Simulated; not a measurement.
## Single-point calculation, with input and output: MoSe (part 1 of 2)

MoSe (2 atoms in the cell), computed with DFT, PBE, plane waves, PAW, Ueff = 8 eV on Mo d.

The structure was built on a prototype by a generator; it need not be a known phase. The run did not end well.

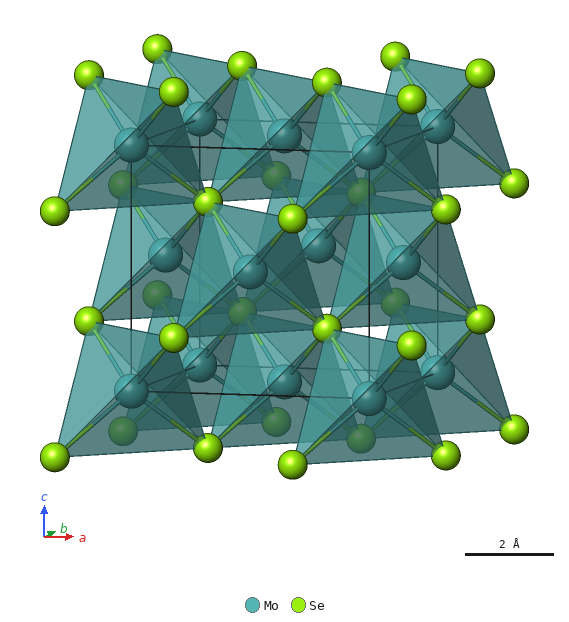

Figure 1. The structure (polyhedral view of the cell 4 times as large as that of the calculation, set on its symmetry axes, seen slightly off an axis; polyhedra are completed across the faces of the cell). An atom can appear more than once, as a periodic image.

### The input
```yaml
crystal:
  lattice:
    - [0.0, 2.840519146, 2.840519146]
    - [2.840519146, 0.0, 2.840519146]
    - [2.840519146, 2.840519146, 0.0]
  atoms:
    - { symbol: Mo, position: [0.0, 0.0, 0.0], spin: 3.0 }
    - { symbol: Se, position: [0.25, 0.25, 0.25] }
basis:
  ecutwfc: 420
  ecutrho_ratio: 4
kpoints:
  mp_grid: { grid: [5, 5, 5] }
hamiltonian:
  xc: pbe
  hubbard: { sites: [{ species: Mo, l: d, u_eff: 8.0 }], double_counting: amf }
scf:
  occupations: { method: gaussian, width: 0.05 }
  eigensolver: { kind: davidson }
output:
  forces: true
  stress: true
magnetization:
  spin_polarized: true
```

Hardware: 2 threads of Arm Neoverse V2, 24 GiB of memory available, shared host.

Launch command:
```bash
dft run input.yaml --threads 2 --pin off --max-ram 2662MiB --backend cpu --events-out ev --progress --plain --runs-dir out
```

### What the program printed
```
Mo: projections on atomic orbitals take those of the free atom [Ar 3d10] 4s2 4p6 4d5 5s1, of charge +0.00 (hamiltonian.pseudopotentials.projection_atoms); the dataset's partial waves leave at most 6.0e-6 of an orbital's norm unspanned inside its sphere
Se: projections on atomic orbitals take those of the free atom [Ar] 3d10 4s2 4p4, of charge +0.00 (hamiltonian.pseudopotentials.projection_atoms); the dataset's partial waves leave at most 2.3e-6 of an orbital's norm unspanned inside its sphere
Engine: dft, aarch64-unknown-linux-gnu
Pseudopotentials: kind: paw
Pseudopotential: Mo, paw, valence charge 14, recommended cutoff 420 eV (normal), Mo.paw
Pseudopotential: Se, paw, valence charge 16, recommended cutoff 420 eV (normal), Se.paw
Functional definition: PBE
  parameter kappa = 0.804
  parameter beta = 0.06672455060314922
  exchange = pbe_x(kappa = kappa, mu = beta*pi^2/3)
  correlation = pbe_c(beta = beta)
davidson cushion auto → off  (block headroom 4 ≥ Hubbard manifold empty extent 3; pin scf.eigensolver.cushion to override)
Crystal: 2 atoms, lattice volume = 45.838 Å³
Basis set: ecut = 420 eV, 893 PW (Γ), exchange–correlation on 54×54×54 points (8 copies of the dense FFT grid, shifted against one another)
Bands: 21, of which v1, the nominal top of the filled ones, is band 15 counted from 1 (14 counted from 0)
Symmetry: 24 space group operations
Space group: F-43m (ITA 216), of the structure as read, at distance tolerance 3.6e-5 Å
Magnetic group: BNS 216.74 (UNI 1576), of the structure as read, at distance tolerance 3.6e-5 Å
k-points: 10 of 125 (time reversal used)
Non-local potential: Mo, projectors of the file, l = 0: 3, l = 1: 2, l = 2: 2, l = 3: 1
Non-local potential: Se, projectors of the file, l = 0: 2, l = 1: 2, l = 2: 3, l = 3: 1
PAW form: soft (Blöchl's): semilocal exchange-correlation on the pseudo side does not see the compensation charge
PAW one-centre angular grid: Mo, 590 points (default); XC on 64 Gauss nodes
PAW one-centre angular grid: Se, 590 points (default); XC on 64 Gauss nodes
Initial density: superposition of atomic densities (chi_scale 0.1, normalization cell)
Starting moments: Σ|m| = 3 μB on 1 of 2 sites
Initial wavefunctions: pseudopotential atomic-orbital guess
Functional: x = pbe(κ = 0.804, μ = 0.2195149727645171), c = pbe(β = 0.06672455060314922)
iter 1 solved again at ethr=5.64e-3 eV; its pass at ethr=1.00e-1 eV (dr2=1.69e0 eV) is discarded
SCF iter   1: F=—  HF=-10423.975848 eV  |F-HF|=—  |Δ(HF+E_count)|=         —  Δρ=8.12e-2 (↑8.12e-2 ↓5.02e-2)  dr2=1.72e0  dr2_m=1.63e0  M=1.639 μB ∫|m|=1.735 μB  β_m=0.30  ethr=5.64e-3  ⟨swp⟩=2.8  Hψ=2058  notcnv=0
preconditioner: auto → none  [insulator: Δε(μ)=0.075 eV  Ē_g=9.647 eV  σ=0.050 eV  W_gap=0.59  n_scr=14 (ndim 8)  ℏωp=19.0 eV  f_vac=0.001  D(μ)=1.39/eV (n_scr^D=14)  ε∞_Penn≈4.9]
iter 2 solved again at ethr=4.41e-4 eV; its pass at ethr=5.64e-3 eV (dr2=1.32e-1 eV) is discarded
SCF iter   2: F=—  HF=-10424.084837 eV  |F-HF|=—  |Δ(HF+E_count)|=   1.09e-1  Δρ=4.64e-2 (↑4.58e-2 ↓4.64e-2)  dr2=1.33e-1  dr2_m=8.31e-1  M=1.568 μB ∫|m|=1.664 μB  β_m=0.30  ethr=4.41e-4  ⟨swp⟩=2.1  Hψ=1795  notcnv=0
SCF iter   3: F=—  HF=-10424.443664 eV  |F-HF|=—  |Δ(HF+E_count)|=   3.59e-1  Δρ=4.11e-2 (↑4.11e-2 ↓3.79e-2)  dr2=7.57e-2  dr2_m=6.14e-1  M=1.268 μB ∫|m|=1.355 μB  β_m=0.30  ethr=4.41e-4  ⟨swp⟩=2.5  Hψ=852  notcnv=0
SCF iter   4: F=—  HF=-10424.773206 eV  |F-HF|=—  |Δ(HF+E_count)|=   3.30e-1  Δρ=3.18e-2 (↑3.18e-2 ↓3.11e-2)  dr2=2.39e-3  dr2_m=4.14e-1  M=1.093 μB ∫|m|=1.163 μB  β_m=0.30  ethr=2.52e-4  ⟨swp⟩=3.4  Hψ=927  notcnv=0  defer=1
SCF iter   5: F=—  HF=-10425.040706 eV  |F-HF|=—  |Δ(HF+E_count)|=   2.67e-1  Δρ=2.59e-2 (↑2.59e-2 ↓2.34e-2)  dr2=4.98e-3  dr2_m=2.53e-1  M=1.056 μB ∫|m|=1.118 μB  β_m=0.30  ethr=7.97e-6  ⟨swp⟩=3.6  Hψ=1156  notcnv=0  defer=1
SCF iter   6: F=—  HF=-10425.229177 eV  |F-HF|=—  |Δ(HF+E_count)|=   1.88e-1  Δρ=2.04e-2 (↑2.04e-2 ↓1.92e-2)  dr2=1.54e-3  dr2_m=1.64e-1  M=0.997 μB ∫|m|=1.103 μB  β_m=0.30  ethr=7.97e-6  ⟨swp⟩=3.5  Hψ=1018  notcnv=0
SCF iter   7: F=—  HF=-10425.377568 eV  |F-HF|=—  |Δ(HF+E_count)|=   1.48e-1  Δρ=2.05e-2 (↑2.05e-2 ↓1.78e-2)  dr2=6.60e-3  dr2_m=1.53e-1  M=0.789 μB ∫|m|=1.051 μB  β_m=0.30  ethr=5.12e-6  ⟨swp⟩=3.5  Hψ=1009  notcnv=0
SCF iter   8: F=—  HF=-10425.530283 eV  |F-HF|=—  |Δ(HF+E_count)|=   1.53e-1  Δρ=1.92e-2 (↑1.92e-2 ↓1.67e-2)  dr2=8.46e-3  dr2_m=1.34e-1  M=0.615 μB ∫|m|=1.050 μB  β_m=0.30  ethr=5.12e-6  ⟨swp⟩=3.8  Hψ=1049  notcnv=0
SCF iter   9: F=—  HF=-10425.665349 eV  |F-HF|=—  |Δ(HF+E_count)|=   1.35e-1  Δρ=1.51e-2 (↑1.48e-2 ↓1.51e-2)  dr2=8.43e-4  dr2_m=9.41e-2  M=0.576 μB ∫|m|=1.135 μB  β_m=0.30  ethr=5.12e-6  ⟨swp⟩=3.8  Hψ=1106  notcnv=0
SCF iter  10: F=—  HF=-10425.801709 eV  |F-HF|=—  |Δ(HF+E_count)|=   1.36e-1  Δρ=1.49e-2 (↑1.25e-2 ↓1.49e-2)  dr2=2.17e-3  dr2_m=7.82e-2  M=0.525 μB ∫|m|=1.250 μB  β_m=0.30  ethr=2.81e-6  ⟨swp⟩=4.0  Hψ=1058  notcnv=0
Mixer restart at iter 10: flushing history
spin-set hold released at iteration 10 (site moments contracting): the magnetisation degrees of freedom join the quasi-Newton model from the next iteration; the mixer history was flushed
SCF iter  11: F=—  HF=-10425.988388 eV  |F-HF|=—  |Δ(HF+E_count)|=   1.87e-1  Δρ=2.03e-2 (↑1.52e-2 ↓2.03e-2)  dr2=1.28e-2  dr2_m=1.30e-1  M=0.192 μB ∫|m|=1.412 μB  β_m=0.65  ethr=2.81e-6  ⟨swp⟩=4.0  Hψ=1083  notcnv=0
SCF iter  12: F=—  HF=-10425.749016 eV  |F-HF|=—  |Δ(HF+E_count)|=   2.39e-1  Δρ=1.93e-2 (↑1.07e-2 ↓1.93e-2)  dr2=6.20e-2  dr2_m=9.23e-2  M=0.570 μB ∫|m|=1.203 μB  β_m=0.60  ethr=2.81e-6  ⟨swp⟩=4.6  Hψ=1354  notcnv=0
SCF iter  13: F=—  HF=-10425.504748 eV  |F-HF|=—  |Δ(HF+E_count)|=   2.44e-1  Δρ=2.05e-2 (↑1.73e-2 ↓2.05e-2)  dr2=3.54e-2  dr2_m=1.46e-1  M=0.576 μB ∫|m|=0.966 μB  β_m=0.91  ethr=2.81e-6  ⟨swp⟩=4.0  Hψ=1301  notcnv=0
SCF iter  14: F=—  HF=-10425.406527 eV  |F-HF|=—  |Δ(HF+E_count)|=   9.82e-2  Δρ=2.65e-2 (↑1.96e-2 ↓2.65e-2)  dr2=1.14e-1  dr2_m=2.08e-1  M=0.576 μB ∫|m|=0.785 μB  β_m=0.54  ethr=2.81e-6  ⟨swp⟩=4.2  Hψ=1238  notcnv=0
SCF iter  15: F=—  HF=-10425.540510 eV  |F-HF|=—  |Δ(HF+E_count)|=   1.34e-1  Δρ=2.09e-2 (↑1.68e-2 ↓2.09e-2)  dr2=5.29e-2  dr2_m=1.39e-1  M=0.468 μB ∫|m|=0.820 μB  β_m=0.98  ethr=2.81e-6  ⟨swp⟩=4.0  Hψ=1266  notcnv=0
SCF iter  16: F=—  HF=-10425.484110 eV  |F-HF|=—  |Δ(HF+E_count)|=   5.64e-2  Δρ=2.11e-2 (↑1.72e-2 ↓2.11e-2)  dr2=4.76e-2  dr2_m=1.47e-1  M=0.576 μB ∫|m|=0.809 μB  β_m=0.56  ethr=2.81e-6  ⟨swp⟩=3.5  Hψ=1024  notcnv=0
SCF iter  17: F=—  HF=-10425.351087 eV  |F-HF|=—  |Δ(HF+E_count)|=   1.33e-1  Δρ=2.94e-2 (↑2.07e-2 ↓2.94e-2)  dr2=1.53e-1  dr2_m=2.47e-1  M=0.576 μB ∫|m|=0.728 μB  β_m=0.30  ethr=2.81e-6  ⟨swp⟩=4.0  Hψ=1246  notcnv=0
SCF iter  18: F=—  HF=-10425.565751 eV  |F-HF|=—  |Δ(HF+E_count)|=   2.15e-1  Δρ=2.58e-2 (↑1.74e-2 ↓2.58e-2)  dr2=1.34e-1  dr2_m=1.83e-1  M=0.396 μB ∫|m|=0.816 μB  β_m=0.61  ethr=2.81e-6  ⟨swp⟩=4.0  Hψ=1219  notcnv=0
SCF iter  19: F=—  HF=-10425.632381 eV  |F-HF|=—  |Δ(HF+E_count)|=   6.66e-2  Δρ=2.28e-2 (↑1.66e-2 ↓2.28e-2)  dr2=8.55e-2  dr2_m=1.53e-1  M=0.288 μB ∫|m|=0.890 μB  β_m=0.08  ethr=2.81e-6  ⟨swp⟩=4.0  Hψ=1187  notcnv=0
SCF iter  20: F=—  HF=-10425.683469 eV  |F-HF|=—  |Δ(HF+E_count)|=   5.11e-2  Δρ=2.04e-2 (↑1.55e-2 ↓2.04e-2)  dr2=4.77e-2  dr2_m=1.30e-1  M=0.200 μB ∫|m|=0.965 μB  β_m=0.09  ethr=2.81e-6  ⟨swp⟩=3.9  Hψ=1181  notcnv=0
SCF iter  21: F=—  HF=-10425.964919 eV  |F-HF|=—  |Δ(HF+E_count)|=   2.81e-1  Δρ=1.53e-2 (↑1.30e-2 ↓1.53e-2)  dr2=2.33e-2  dr2_m=8.09e-2  M=0.000 μB ∫|m|=1.296 μB  β_m=0.46  ethr=2.81e-6  ⟨swp⟩=4.6  Hψ=1516  notcnv=0
SCF iter  22: F=—  HF=-10426.171595 eV  |F-HF|=—  |Δ(HF+E_count)|=   2.07e-1  Δρ=1.56e-2 (↑1.14e-2 ↓1.56e-2)  dr2=6.44e-2  dr2_m=3.73e-2  M=0.000 μB ∫|m|=1.797 μB  β_m=0.34  ethr=2.81e-6  ⟨swp⟩=4.8  Hψ=1482  notcnv=0
SCF iter  23: F=—  HF=-10426.281676 eV  |F-HF|=—  |Δ(HF+E_count)|=   1.10e-1  Δρ=1.44e-2 (↑6.48e-3 ↓1.44e-2)  dr2=3.81e-2  dr2_m=2.52e-2  M=0.000 μB ∫|m|=1.773 μB  β_m=0.33  ethr=2.81e-6  ⟨swp⟩=3.9  Hψ=1084  notcnv=0
SCF iter  24: F=—  HF=-10426.011764 eV  |F-HF|=—  |Δ(HF+E_count)|=   2.70e-1  Δρ=9.04e-3 (↑5.81e-3 ↓9.04e-3)  dr2=1.92e-2  dr2_m=2.13e-2  M=0.000 μB ∫|m|=1.306 μB  β_m=0.33  ethr=2.81e-6  ⟨swp⟩=5.0  Hψ=1387  notcnv=0
SCF iter  25: F=—  HF=-10426.046842 eV  |F-HF|=—  |Δ(HF+E_count)|=   3.51e-2  Δρ=3.66e-3 (↑3.47e-3 ↓3.66e-3)  dr2=3.29e-3  dr2_m=2.64e-3  M=0.000 μB ∫|m|=1.422 μB  β_m=0.68  ethr=2.81e-6  ⟨swp⟩=4.1  Hψ=1277  notcnv=0
SCF iter  26: F=—  HF=-10426.051734 eV  |F-HF|=—  |Δ(HF+E_count)|=   4.89e-3  Δρ=2.80e-3 (↑1.24e-3 ↓2.80e-3)  dr2=2.25e-3  dr2_m=6.66e-4  M=0.000 μB ∫|m|=1.398 μB  β_m=0.84  ethr=2.81e-6  ⟨swp⟩=3.1  Hψ=1106  notcnv=0
SCF iter  27: F=—  HF=-10426.040485 eV  |F-HF|=—  |Δ(HF+E_count)|=   1.12e-2  Δρ=1.13e-3 (↑1.13e-3 ↓9.00e-4)  dr2=9.31e-4  dr2_m=2.03e-4  M=0.000 μB ∫|m|=1.344 μB  β_m=0.81  ethr=2.81e-6  ⟨swp⟩=3.3  Hψ=998  notcnv=0
SCF iter  28: F=—  HF=-10426.040667 eV  |F-HF|=—  |Δ(HF+E_count)|=   1.82e-4  Δρ=7.29e-4 (↑4.48e-4 ↓7.29e-4)  dr2=1.36e-4  dr2_m=8.15e-5  M=0.000 μB ∫|m|=1.333 μB  β_m=0.91  ethr=2.81e-6  ⟨swp⟩=3.0  Hψ=832  notcnv=0
SCF iter  29: F=—  HF=-10426.040584 eV  |F-HF|=—  |Δ(HF+E_count)|=   8.33e-5  Δρ=2.50e-4 (↑5.19e-5 ↓2.50e-4)  dr2=1.31e-5  dr2_m=6.38e-6  M=0.000 μB ∫|m|=1.316 μB  β_m=0.95  ethr=4.54e-7  ⟨swp⟩=3.1  Hψ=896  notcnv=0
SCF iter  30: F=—  HF=-10426.040499 eV  |F-HF|=—  |Δ(HF+E_count)|=   8.46e-5  Δρ=8.45e-5 (↑8.22e-6 ↓8.45e-5)  dr2=1.41e-6  dr2_m=7.98e-7  M=0.000 μB ∫|m|=1.310 μB  β_m=0.98  ethr=4.35e-8  ⟨swp⟩=3.2  Hψ=902  notcnv=0
SCF iter  31: F=—  HF=-10426.040489 eV  |F-HF|=—  |Δ(HF+E_count)|=   1.04e-5  Δρ=2.83e-5 (↑3.48e-6 ↓2.83e-5)  dr2=1.28e-7  dr2_m=9.31e-8  M=0.000 μB ∫|m|=1.308 μB  β_m=0.99  ethr=4.71e-9  ⟨swp⟩=3.5  Hψ=863  notcnv=0
SCF iter  32: F=-10426.040487 eV  HF=-10426.040487 eV  |F-HF|=3.40e-9  |Δ(HF+E_count)|=   1.28e-6  Δρ=2.78e-6 (↑1.18e-6 ↓2.78e-6)  dr2=8.12e-9  dr2_m=6.50e-10  M=0.000 μB ∫|m|=1.307 μB  ethr=4.26e-10  ⟨swp⟩=3.6  Hψ=1044  notcnv=0
SCF 1 converged in 32 iterations: F = -10426.040487 eV  dr2 = 8.12e-9
  Residual-converged pass: ⟨swp⟩=2.5  Hψ=704  notcnv=0  max |occ|·‖R‖ = 6.4e-6 eV (tolerance 6.7e-6 eV)  dr2=8.00e-9  dr2_m=6.61e-10  dr2_onsite=4.35e-9  max |Δocc| = 2.4e-12
  greatest PAW one-centre occupation: 1.000 electrons in one spin orbital (limit 2), on the Se atom at site 1 (counted from 0), in its partial waves of l = 2
Following the negative reading down, search 1: the free energy F (with its fill's electron-count term) along its direction. At the converged state itself: F - F(close) = -3.929e-10 eV
  point 1 (+, 4.0e-4 eV away): F - F(close) = -6.576e-4 eV
  point 2 (+, 1.6e-3 eV away): F - F(close) = -2.715e-3 eV
  point 3 (+, 6.4e-3 eV away): F - F(close) = -1.043e-2 eV
  point 4 (+, 2.6e-2 eV away): F - F(close) = -6.287e-2 eV
  point 5 (+, 1.0e-1 eV away): F - F(close) = -1.726e-1 eV
  point 6 (+, 4.1e-1 eV away): F - F(close) = -5.140e-1 eV
  point 7 (+, 1.6e0 eV away): F - F(close) = -1.182e0 eV
  point 8 (+, 6.6e0 eV away): F - F(close) = -1.078e0 eV
  point 9 (-, 1.0e-1 eV away): F - F(close) = -3.980e-1 eV
  point 10 (-, 4.1e-1 eV away): F - F(close) = -7.917e-1 eV
  point 11 (-, 1.6e0 eV away): F - F(close) = -1.197e0 eV
  point 12 (-, 6.6e0 eV away): F - F(close) = -8.604e-1 eV
Initial density: handed on by an earlier stage of this run
Starting moments: Σ|m| = 3 μB on 1 of 2 sites; this step starts from the density that it was given
Initial wavefunctions: those handed on with the density
iter 1 solved again at ethr=5.91e-4 eV; its pass at ethr=1.00e-1 eV (dr2=1.77e-1 eV) is discarded
SCF iter   1: F=—  HF=-10427.389922 eV  |F-HF|=—  |Δ(HF+E_count)|=         —  Δρ=8.90e-3 (↑8.90e-3 ↓8.06e-3)  dr2=1.82e-1  dr2_m=1.20e-3  M=0.000 μB ∫|m|=2.065 μB  β_m=0.30  ethr=5.91e-4  ⟨swp⟩=4.2  Hψ=1791  notcnv=0
preconditioner: auto → none  [insulator: Δε(μ)=0.151 eV  Ē_g=10.909 eV  σ=0.050 eV  W_gap=0.67  n_scr=14 (ndim 8)  ℏωp=19.0 eV  f_vac=0.028  D(μ)=1.98/eV (n_scr^D=14)  ε∞_Penn≈4.0]
iter 2 solved again at ethr=2.68e-5 eV; its pass at ethr=5.91e-4 eV (dr2=8.03e-3 eV) is discarded
SCF iter   2: F=—  HF=-10427.332940 eV  |F-HF|=—  |Δ(HF+E_count)|=   5.70e-2  Δρ=2.94e-3 (↑2.94e-3 ↓1.98e-3)  dr2=7.99e-3  dr2_m=8.55e-4  M=0.000 μB ∫|m|=2.084 μB  β_m=0.34  ethr=2.68e-5  ⟨swp⟩=2.0  Hψ=1729  notcnv=0
SCF iter   3: F=—  HF=-10427.333253 eV  |F-HF|=—  |Δ(HF+E_count)|=   3.13e-4  Δρ=1.47e-3 (↑1.09e-3 ↓1.47e-3)  dr2=3.73e-4  dr2_m=5.38e-4  M=0.000 μB ∫|m|=2.093 μB  β_m=0.52  ethr=2.66e-5  ⟨swp⟩=3.0  Hψ=975  notcnv=0
SCF iter   4: F=—  HF=-10427.336522 eV  |F-HF|=—  |Δ(HF+E_count)|=   3.27e-3  Δρ=7.06e-4 (↑3.85e-4 ↓7.06e-4)  dr2=6.43e-5  dr2_m=1.13e-4  M=0.000 μB ∫|m|=2.102 μB  β_m=0.66  ethr=1.24e-6  ⟨swp⟩=3.5  Hψ=1026  notcnv=0
SCF iter   5: F=—  HF=-10427.337185 eV  |F-HF|=—  |Δ(HF+E_count)|=   6.63e-4  Δρ=5.44e-5 (↑5.40e-5 ↓5.44e-5)  dr2=3.70e-7  dr2_m=1.15e-6  M=0.000 μB ∫|m|=2.109 μB  β_m=0.78  ethr=2.14e-7  ⟨swp⟩=3.7  Hψ=952  notcnv=0
SCF iter   6: F=—  HF=-10427.337187 eV  |F-HF|=—  |Δ(HF+E_count)|=   2.11e-6  Δρ=1.89e-5 (↑1.89e-5 ↓8.82e-6)  dr2=1.65e-7  dr2_m=6.64e-8  M=0.000 μB ∫|m|=2.109 μB  β_m=0.86  ethr=1.23e-9  ⟨swp⟩=4.0  Hψ=1138  notcnv=0
SCF iter   7: F=-10427.337187 eV  HF=-10427.337187 eV  |F-HF|=9.26e-10  |Δ(HF+E_count)|=   9.10e-8  Δρ=1.88e-6 (↑1.88e-6 ↓1.76e-6)  dr2=2.26e-9  dr2_m=6.56e-10  M=0.000 μB ∫|m|=2.109 μB  ethr=5.49e-10  ⟨swp⟩=3.0  Hψ=935  notcnv=0
SCF 2 converged in 7 iterations: F = -10427.337187 eV  dr2 = 2.26e-9
  Residual-converged pass: ⟨swp⟩=2.5  Hψ=719  notcnv=0  max |occ|·‖R‖ = 6.6e-6 eV (tolerance 6.7e-6 eV)  dr2=2.36e-9  dr2_m=6.44e-10  dr2_onsite=1.28e-9  max |Δocc| = 3.2e-23
The result is that of the SCF that stage 1 started: 1.3 eV lower in free energy than the state whose close was followed first; 32 iterations were spent on what was left
Symmetry: 6 space group operations
k-points: 19 of 125 (time reversal used)
Initial density: read from a saved state, or passed on in memory by an earlier SCF of this step, an earlier step, the calling program or the single point that the run made first
```

Timing: the run behind this (2 atoms in its input) was stopped at its time limit after 61 s of wall time on 2 threads of Arm Neoverse V2. The machine was shared with other jobs. The program was a development build.
